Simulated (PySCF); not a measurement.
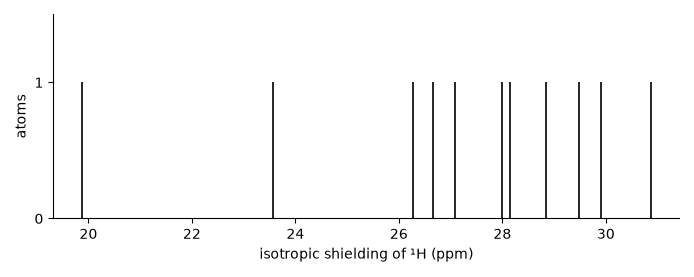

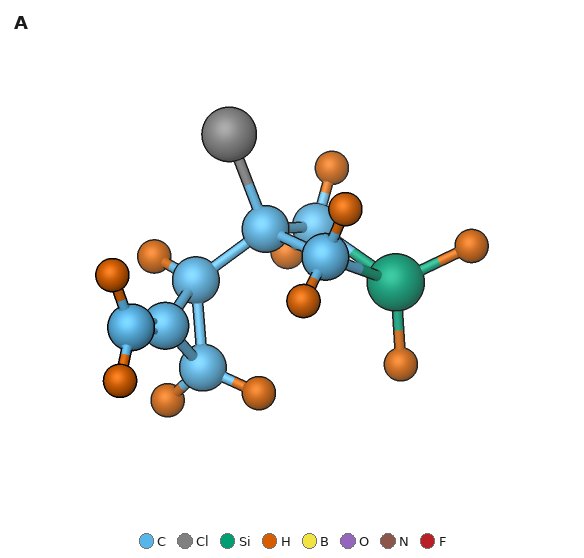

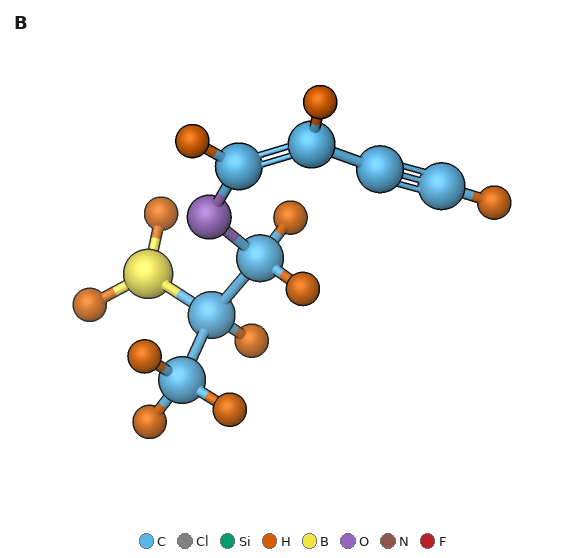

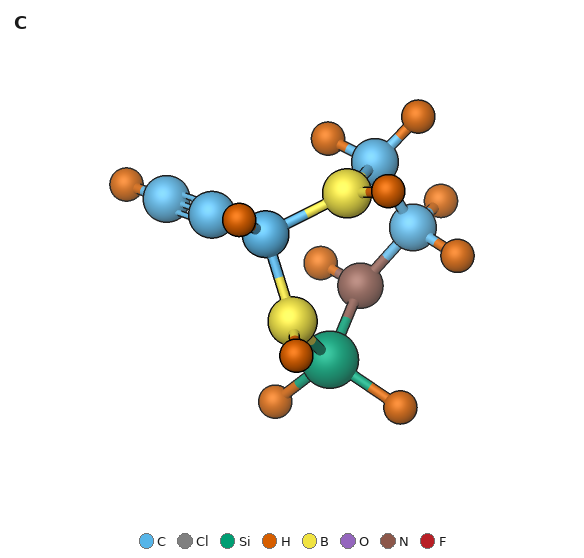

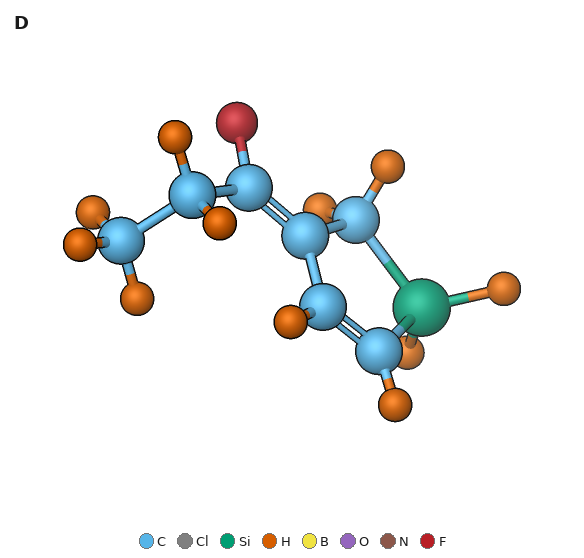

The sticks are computed shieldings of one of the molecules, for one fixed geometry (GFN2-xTB) with near-equal lines merged to their mean. Low shielding means a high chemical shift. Method: GIAO PBE0/pcSseg-1 NMR shielding, non-relativistic, gas phase (PySCF 2.14.0).

### Which molecule gives this pattern?

C, `C#C[C@@H]1BCCN[SiH2]B1`. Its 11 H atoms give lines at 19.87, 23.56, 26.26, 26.66, 27.09, 28.00, 28.15, 28.84, 29.47, 29.90, 30.87 ppm.

The geometry is semi-empirical. Around B, Si such bond lengths and angles can be off by a tenth of an ångström or more and by several degrees, and values that hang on the shape move with them.

Timing: 4 timed runs behind this (PBE0/pcSseg-1 NMR shielding; inputs of 20 atoms) took 79 s to 1.8 min of wall time each, on one thread of Arm Neoverse N1. The hosts were shared, so the times are rough.
